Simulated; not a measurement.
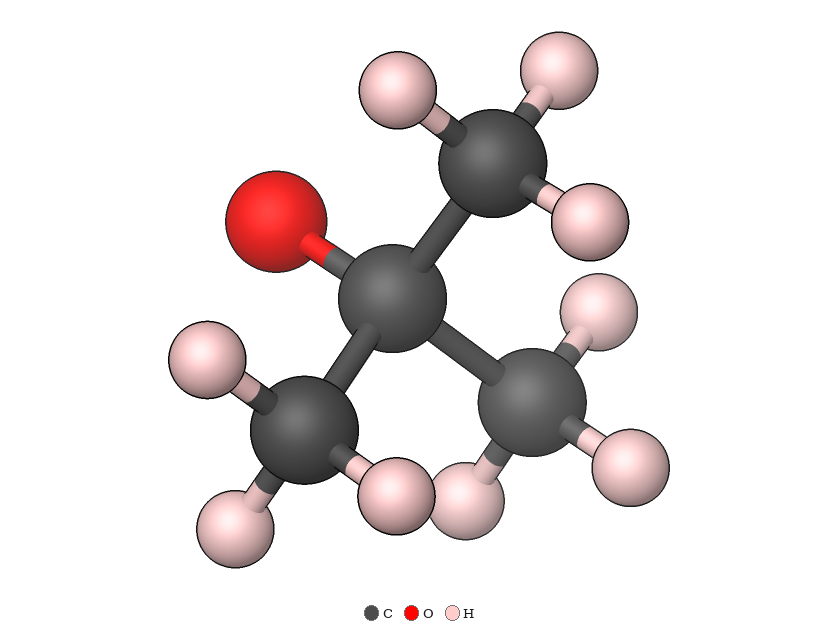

Starting geometry of the run.

Input file:

```yaml
crystal:
  periodic: [false, false, false]
  atoms:
    - {symbol: C, position_ang: [-1.282293, 0.650505, 0.160646]}
    - {symbol: C, position_ang: [0.202421, 0.376958, -0.214594]}
    - {symbol: C, position_ang: [0.938456, -0.006860, 1.101086]}
    - {symbol: C, position_ang: [0.214307, -0.884843, -1.124410]}
    - {symbol: O, position_ang: [0.766203, 1.426781, -0.812236]}
    - {symbol: H, position_ang: [-1.320517, 1.521689, 0.822935]}
    - {symbol: H, position_ang: [-1.833357, 0.899345, -0.752298]}
    - {symbol: H, position_ang: [-1.782117, -0.195224, 0.657487]}
    - {symbol: H, position_ang: [0.924950, 0.856956, 1.773912]}
    - {symbol: H, position_ang: [1.983864, -0.230691, 0.864269]}
    - {symbol: H, position_ang: [0.500197, -0.870860, 1.623917]}
    - {symbol: H, position_ang: [-0.243776, -1.773646, -0.663858]}
    - {symbol: H, position_ang: [1.251936, -1.117695, -1.385481]}
    - {symbol: H, position_ang: [-0.320264, -0.652406, -2.051376]}
basis:
  gaussian: {orbitals: def2-SVP}
total_charge: -1
hamiltonian: {xc: {name: revPBE}}
md: {timestep: 2 fs, n_steps: 30, ensemble: nvt_nose_hoover, temperature: 700, initial_velocities: maxwell_boltzmann, seed: 859}
```

Command:

```sh
dft run in.yaml --threads 2 --pin off --events-out ev --progress --plain --max-ram 32768MiB --backend cpu
```

What the program printed (its end):

```
mean field -6333.98321935 eV, -232.7695899831 hartree, gradient 1.9e-5 eV, S^2 0.000000; 1 other end points of the search recorded, 0 dependent functions left out
the calculation of the forces begins
reference -6333.98326343 eV, -232.7695916029 hartree; 21, 21 occupied and 94, 94 virtual orbitals, 1297 factors
md step    30: t =    60.00 fs  T =   368.5 K  F+E_penalty+E_count = -6333.98321935 eV  E_kin = 0.571650 eV  conserved = -6333.51755703 eV  (32 SCF iters)
Total energy: -6333.98326343 eV, -232.7695916029 hartree
Atom 0 at    -1.246566     0.667997     0.139380 Å, force    -2.711549     0.897076     2.043852 eV/Å
Atom 1 at     0.157900     0.413593    -0.133973 Å, force     2.733325    -2.016836    -1.636862 eV/Å
Atom 2 at     0.966437     0.001271     1.126295 Å, force     0.355240    -0.725795     3.008215 eV/Å
Atom 3 at     0.219599    -0.867799    -1.200320 Å, force    -0.036819    -1.149750     1.725000 eV/Å
Atom 4 at     0.721231     1.353698    -0.817844 Å, force     1.074623     2.559818    -0.607620 eV/Å
Atom 5 at    -1.359618     1.712970     0.650637 Å, force     0.085167    -1.405246    -0.206099 eV/Å
Atom 6 at    -1.710500     0.821745    -0.832881 Å, force    -0.647818    -0.024452    -0.578200 eV/Å
Atom 7 at    -1.743554    -0.188071     0.714339 Å, force    -0.139800     0.818593    -0.249587 eV/Å
Atom 8 at     1.070669     0.802042     1.951204 Å, force    -0.266445    -0.099924    -1.074270 eV/Å
Atom 9 at     2.022374    -0.270876     0.921651 Å, force     0.069536     0.128153    -0.502291 eV/Å
Atom 10 at     0.618911    -0.876397     1.808259 Å, force    -0.110359     0.438096    -0.899955 eV/Å
Atom 11 at    -0.116801    -1.910314    -0.796093 Å, force     0.371634     0.714228    -0.577704 eV/Å
Atom 12 at     1.289819    -0.894554    -1.568713 Å, force    -0.804227    -0.045670     0.149084 eV/Å
Atom 13 at    -0.488266    -0.544022    -1.972999 Å, force     0.027492    -0.088291    -0.593563 eV/Å
Dipole moment:    -0.258409    -0.343645     0.272780 e Å
```

The calculation finished and met its thresholds.
